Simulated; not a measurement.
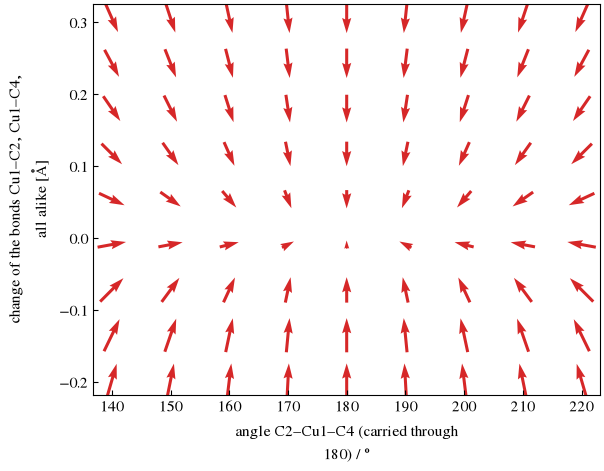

Cu(CO)(CN) (C₂CuNO). Coordinates scanned: (1) angle C2–Cu1–C4 (carried through 180); (2) change of the bonds Cu1–C2, Cu1–C4, all alike. Nothing is relaxed (all other coordinates rigid). The grid has 9 × 9 points. Points are written as (first, second). Theory: RHF-MP2, frozen core/def2-TZVP.

Drawn: arrows along the force (downhill), their lengths compressed.

The arrows alone are given. Where is the energy lowest?

The arrows converge at about (180°, 0.000 Å) (read from the interpolated surface).

The energy map of the same scan:

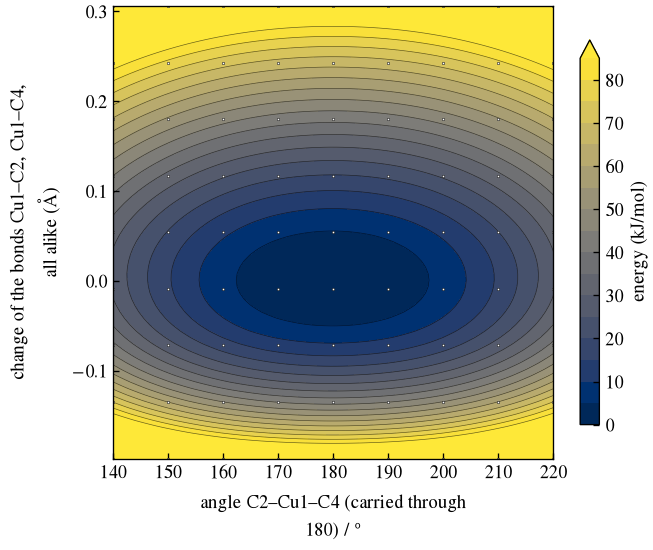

Energies are in kJ/mol, from the relaxed molecule at the same level; between grid points the surface is interpolated.

Cost: the MP2/def2-TZVP run behind this (5 atoms in its input) took 40 min of wall time on one thread of Arm Neoverse N1. The host was shared with other jobs. The program was a development build.
